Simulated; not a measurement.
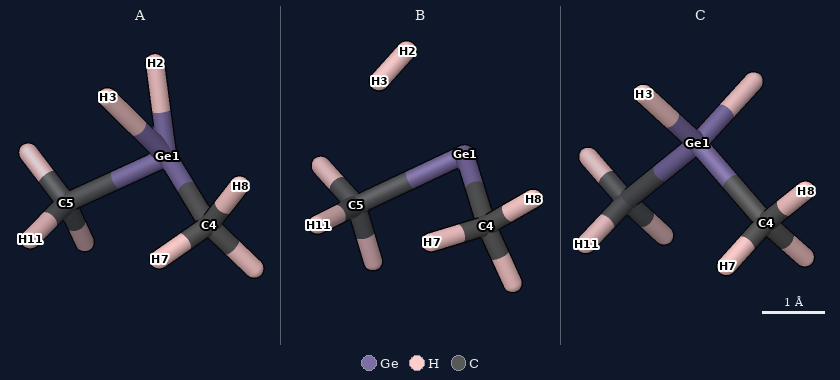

Three geometries of C2H8Ge: a saddle point and the two minima that it joins, in shuffled order. Style: stick. Shown from a free direction. Sticks join atoms that are closer than about 1.2 times the sum of their covalent radii (a little more with hydrogen).

Stationary points at PBE0-D4/def2-TZVP, single-point energies with CCSD(T)/CBS (def2-TZVPP where no basis is named). The energies are electronic, without zero-point or thermal terms, and both ends are the minima reached downhill from the saddle, with any fragments still in contact. CCSD(T)/CBS stands for a frozen-core estimate: MP2 correlation extrapolated from def2-TZVPP and def2-QZVPP, CCSD(T) minus MP2 from the smaller set.

Identify the saddle point and describe the reaction.

Answer. Frame A is the saddle point. Counted by bonded pieces, C holds C₂H₈Ge and B holds C₂H₆Ge + H₂. From C over the saddle to B, a bond forms: H–H (2.50 → 1.17 → 0.76 Å). Bonds break: Ge–H (1.54 → 1.58 → 2.26 Å), Ge–H (1.54 → 1.75 → 2.39 Å). The saddle has one imaginary mode, 1205i cm⁻¹. With CCSD(T)/CBS the barrier is 2.51 eV from C and 0.72 eV from B, and B lies 1.79 eV above C. By Pauling bond orders of the changing bonds the saddle lies closer to C, the lower end, against what Hammond's postulate suggests.

Time and hardware: 3 of the runs behind this (PBE0-D4/def2-TZVP vibrational analysis; inputs of 11 atoms) needed 94 s to 1.7 min of wall time each, on 4 threads (processor not recorded). The program was a development build.
